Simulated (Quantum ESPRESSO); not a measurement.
# Band structure of PtS₂

A single layer of PtS₂ with a hexagonal cell, 2.5 Å from its lowest to its highest nuclei; a = 3.574 Å in the plane. These bands were taken from a PBE calculation with spin–orbit coupling by Quantum ESPRESSO (a plane-wave cutoff of 1034 eV). Dots are the computed points. Zero is the top of the valence band.

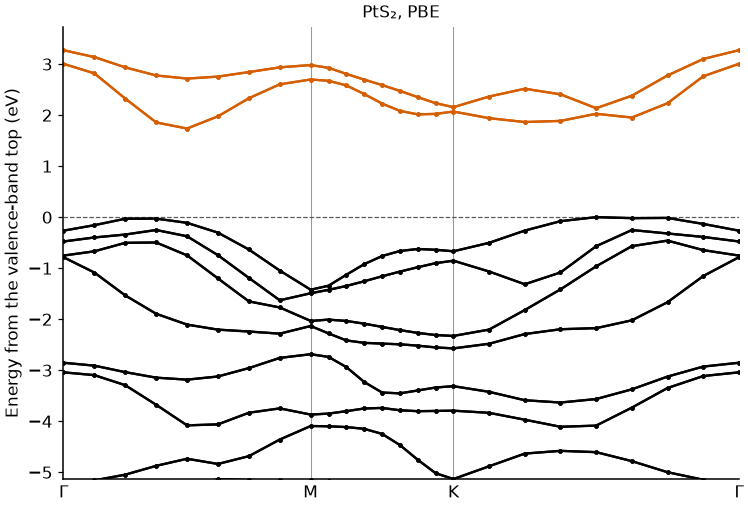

On the lines shown, the highest filled state is between K and Γ (about 50 % of the way from K), the lowest empty one between Γ and M (about 50 % of the way from Γ). That makes an indirect gap of 1.74 eV. Vertical transitions start at 1.85 eV, between Γ and M (about 50 % of the way from Γ). PBE as a rule gives too small a gap, so the measured one is probably larger.

Measured cost of this study's runs, whether or not they are used above (Quantum ESPRESSO's pw.x, PBE, spin-orbit, PtS2, 3 atoms, cutoff 76 Ry), all on 4 MPI ranks of Arm Neoverse V1, shared host:

| run | k-mesh | wall time |
| --- | --- | --- |
| SCF | 12×12×1 | 1.9 min |
| bands at fixed density | – | 60 s |

Each time is that of one step. Some steps read the files of earlier runs, which need not all be listed here.

[This study's Quantum ESPRESSO runs used version 7.5.]
